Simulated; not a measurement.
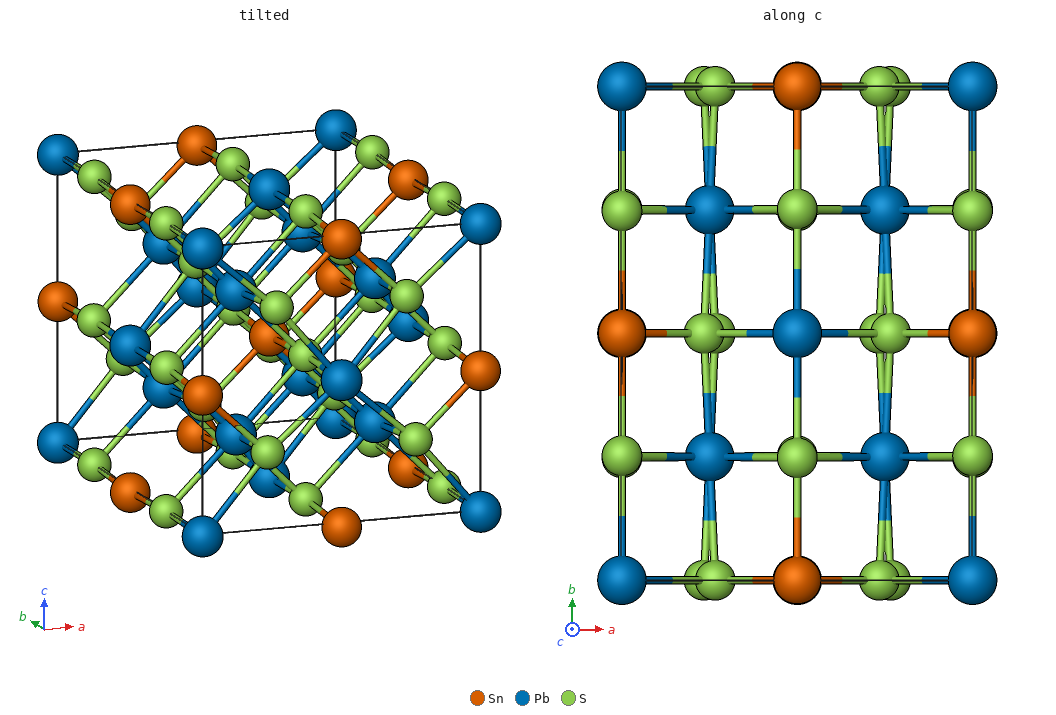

Crystal structure, ball-and-stick style, seen slightly off an axis and along the c axis. The frame is the conventional unit cell; atoms at its boundary are shown with their periodic copies.

SnPb3S4, space group Fmm2 (No. 42), a = 8.484 Å, b = 11.947 Å, c = 8.488 Å, α = 90.00°, β = 90.00°, γ = 90.00°. The structure comes from a structure type filled with these elements by a generator (whether the compound takes this form wasn't checked). Earlier steps of the study, as a rule a relaxation of our own, may have changed the cell and positions, so they can lie some per cent off the listed ones. It was run through an electronic-structure code as a DFT input.

This one geometry was computed with an electronic-structure code (DFT, plane waves, PAW) at three levels of theory: PBE, LDA and r2SCAN.

Question: Which level gives the highest pressure at this volume, and what does that say about its equilibrium volume?

Answer: Highest: PBE (0.0 GPa), which points to the largest equilibrium volume. Lowest, with the smallest volume: LDA (-4.4 GPa). Levels within 0.5 GPa of each other can't be told apart.

Question: How does the band gap change with the level of theory?

Answer: LDA: a gap of 0.00 eV, direct; PBE: a gap of 0.06 eV, indirect; r2SCAN: a gap of 0.20 eV, indirect.

Question: Collect the results in a table.

Answer:
| level | cutoff (eV) | k-mesh of the run's cell | gap (eV) | pressure (GPa) |
| --- | --- | --- | --- | --- |
| PBE | 420 | 8×8×8 | 0.06 | 0.0 |
| LDA | 420 | 8×8×8 | 0.00 | -4.4 |
| r2SCAN | 500 | 8×8×8 | 0.20 | -1.0 |

Gaps are taken on the k-mesh, the band path or extra points of each run.

Wall times with 8 atoms in the input: LDA single point, 2 min; PBE single point, 2.6 min; r2SCAN single point, 3.9 min. They ran on 4 threads of AMD EPYC 7R43 (Zen 3). Launch command: `dft run input.yaml --threads 4 --pin off --max-ram 8192MiB --backend cpu --events-out ev --progress --plain --runs-dir out`. Each time covers all that its run computed. The hosts were shared, so the times are rough. The program was a development build.
